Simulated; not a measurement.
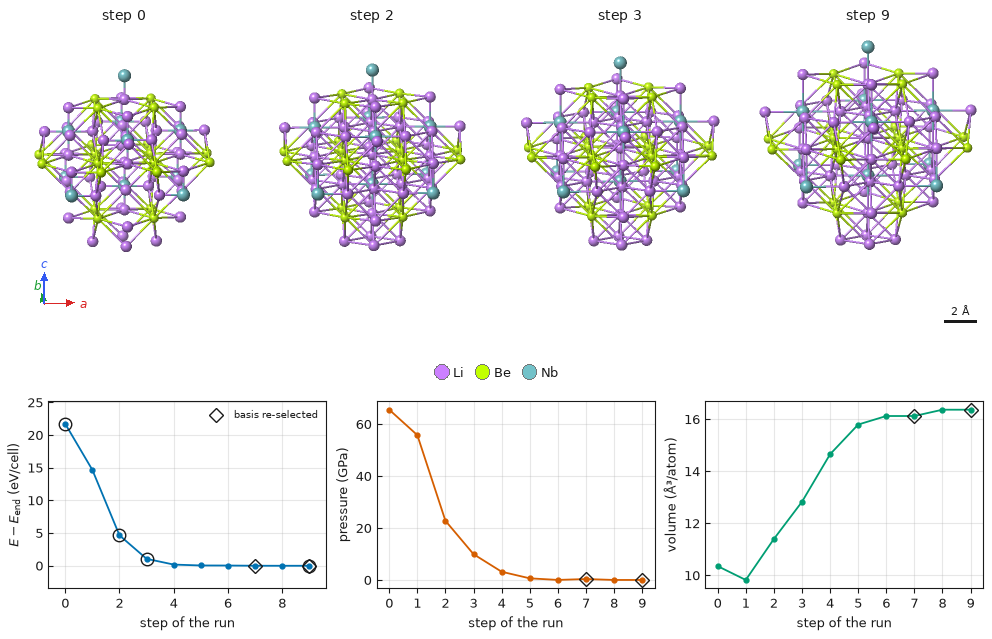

Frames of a relaxation of solid Li$_{6}$Be$_{2}$Nb (a generated structure, set up in Fm-3m) (coarse preliminary run), marked on the history of the run. The picture is a ball-and-stick view of the atoms within 5.8 Å of the atom that moves most (axes of the conventional cell (4 times the calculation's cell)), seen from a free direction. Lengths and directions refer to the drawn axes.

Theory: DFT PBE, scalar-relativistic, plane waves, PAW. Settings: plane-wave cutoff 420 eV; k-point mesh 4 × 4 × 4; occupations gaussian; smearing width 0.1 eV; no spin polarisation; cell and atoms relaxed; force threshold 0.04 eV/Å; at most 70 steps.

What happens along the run?

After 7 accepted moves (9 points after the start) the energy has fallen by 21.723 eV per cell of the calculation. The largest force component goes from 13 to 0.0018 eV/Å. The pressure goes from 65.59 to 0.06 GPa. At 2 points the geometry stayed and the basis and grid were re-selected for the new cell (energy shift of 33.8 meV per cell of the calculation at most each time). The largest moves relative to the cell, 0.63 Å, are those of Li atoms. Be and Nb stay in place. The drawn cell changes as follows: a = b = c 7.198 → 8.384 Å (+16.5 %); the volume changes by +58.0 %. Among the contacts that change: Li–Li 2.189 → 3.442 Å, Li–Nb 1.548 → 2.434 Å, Be–Li 2.557 → 2.983 Å, Li–Li 2.901 → 2.486 Å. The space group stays Fm-3m (No. 225). Cost: 23 s on 1 thread of Arm Neoverse V1, on a shared host, peak memory 0.4 GiB. Energy changes below include the shifts from bases selected anew. From step 0 to 2: Li atoms move most (0.33 Å), volume +10.1 %, energy −17.069 eV per cell of the calculation. From step 2 to 3: Li atoms move most (0.16 Å), volume +12.5 %, energy −3.590 eV per cell of the calculation. From step 3 to 9: Li atoms move most (0.08 Å), volume +27.6 %, energy −1.064 eV per cell of the calculation.
